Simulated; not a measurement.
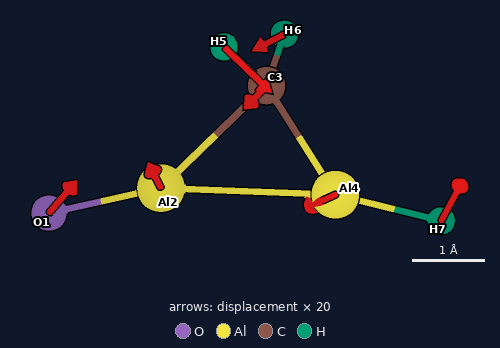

This is a relaxation of CH$_{3}$Al$_{2}$O (charge −1). The starting structure is drawn; red arrows show the displacements, 20 times their true length. The two geometries are superimposed by the best rigid fit.

The picture is a ball-and-stick view, seen face on.



These are results of RKS PBE0-D4/def2-TZVPD, not measurements. (force threshold 0.005 eV/Å; at most 200 steps)

Q: Describe the change and its energy.

A: The atom that moves furthest after the best rigid fit is H7 (0.065 Å). Largest moves by element: H 0.065 Å, Al 0.061 Å, O 0.041 Å, C 0.032 Å. Among the contacts that change: O1–Al2 1.667 → 1.625 Å, Al2–C3 2.057 → 2.026 Å, C3–Al4 1.976 → 1.953 Å, Al2–Al4 2.557 → 2.538 Å. Bond angles that change, for instance: Al2–Al4–H7 138.2° → 143.4°, C3–Al4–H7 116.6° → 118.8°. Over 7 geometry steps the energy falls by 4.98 kJ/mol. The largest force component goes from 1.1 to 0.003 eV/Å.

Timing: a run of the PBE0-D4/def2-TZVPD calculation behind this (7 atoms in its input) took 43 s of wall time on 2 threads of Arm Neoverse V2. Command: `dft run in.yaml --threads 2 --pin off --events-out ev --progress --plain --max-ram 4352MiB`. The host was shared with other jobs. The program was a development build.
